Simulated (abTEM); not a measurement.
# CsHgF₃ seen along [001] in a scanning transmission electron microscope

CsHgF₃ (space group Pm3̄m, No. 221), with a = 4.646 Å. Multislice simulation (abTEM) with 300 keV electrons focused to a probe of 21 mrad half-angle, through 19 Å of crystal along [001], averaged over 2 snapshots of vibrating atoms. The potential is that of free atoms plus the change by bonding from a PBE density from GPAW (a 550 eV cutoff and 4 × 4 × 4 k-points). The annular bright-field detector collects from 10 to 21 mrad.

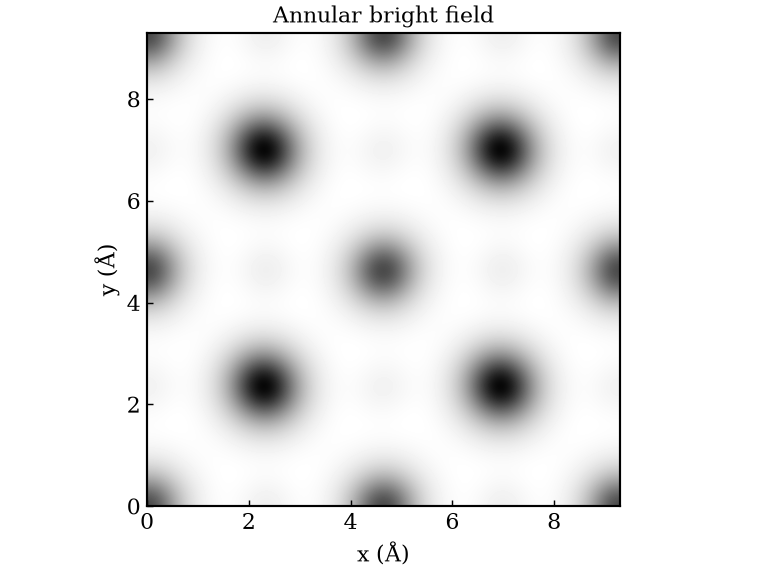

In the annular bright field atoms are dark: the Hg/F column lies about 29 % under the open gap and Cs about 21 %. F hardly shows in this way. In the length of one repeat the Hg/F column holds two atoms and the Cs column one.

The structure is taken as given: this run doesn't tell whether it is the form that the compound takes at room conditions.

Run time: 19 s on 1 thread of Arm Neoverse V2, shared host (abTEM, STEM image, CsHgF3).
